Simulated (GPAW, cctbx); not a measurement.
# Convergence of structure factors with the cutoff: HfO₂

HfO₂ (space group P4₂/nmc, No. 137), with a = 3.607 Å and c = 5.217 Å. Three structure factors of the conventional cell, by PBE in GPAW, with cutoffs from 300 eV to 750 eV on a 5 × 5 × 4 mesh. The geometry is the one relaxed with PBE.

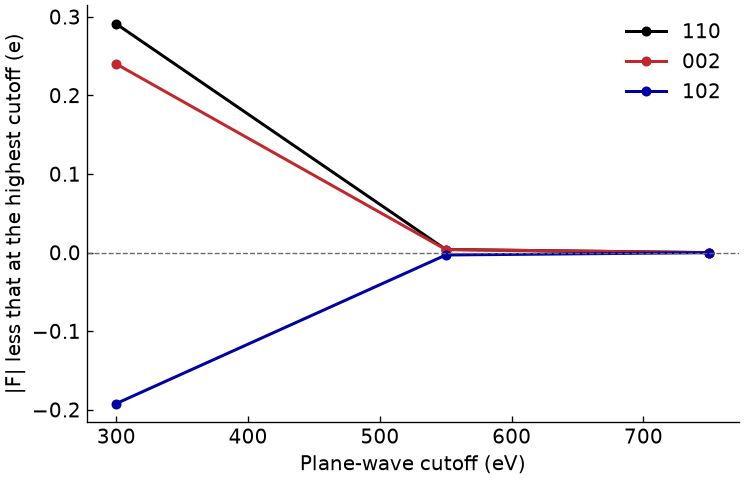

At 300 eV the worst of the three is off by 0.291 e from the last run. From 550 eV on, all three stay within 0.005 e of it. Bonding changes these structure factors by 1.61, 1.24 and 0.69 e.

Values given without a source come from calculations.

What the underlying runs cost (HfO2), on shared hosts:

| program | run | level | atoms | k-mesh | cutoff | hardware | runs | wall time |
| --- | --- | --- | --- | --- | --- | --- | --- | --- |
| GPAW | SCF and density | PBE | 6 | 5×5×4 | 550 eV | 8 MPI ranks of Arm Neoverse N1 | 1 | 15 s |
| cctbx | structure factors | – | – | – | – | 1 thread of Arm Neoverse N1 | 3 | 0.46 to 0.52 s each |
| GPAW | SCF and density | PBE | 6 | 5×5×4 | 300 eV | 8 MPI ranks of Arm Neoverse N1 | 1 | 18 s |
| GPAW | SCF and density | PBE | 6 | 5×5×4 | 750 eV | 8 MPI ranks of Arm Neoverse N1 | 1 | 25 s |

Each time is that of one step. Some steps read the files of earlier runs, which need not all be listed here.
